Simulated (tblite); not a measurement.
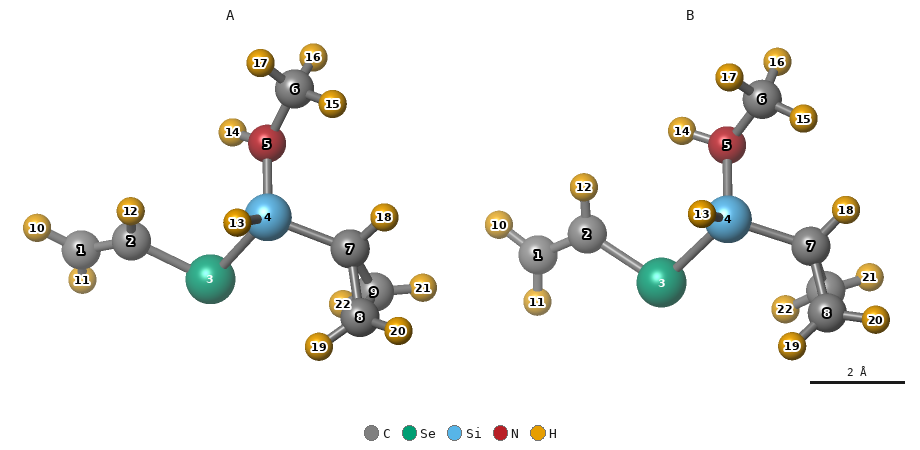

Two geometries of C6H13NSeSi, drawn at one scale. One is the start of a relaxation, the other its converged end. Style: ball-and-stick. Shown at a tilt.

These are results of GFN2-xTB geometry optimisation, gas phase (tblite), not measurements. 

Which one is relaxed?

Answer. Structure A is the relaxed one. H12 moves most after the best rigid fit: 0.88 Å. By element the largest moves are H 0.88 Å, Se 0.44 Å, C 0.30 Å, Si 0.17 Å, N 0.05 Å. Some distances before and after: Si4–N5 1.806 → 1.714 Å, Si4–H13 1.438 → 1.479 Å, C8–H20 1.120 → 1.080 Å, C6–H16 1.119 → 1.091 Å. Among the angles between lasting bonds that change: Si4–N5–C6 109.0° → 124.3°, C2–Se3–Si4 105.6° → 96.7°, H21–C9–H22 120.4° → 113.7°. After 120 geometry steps the energy has fallen by 63.2 kJ/mol. The run took 2.1 s on 1 thread of Arm Neoverse N1, with other jobs on the host.
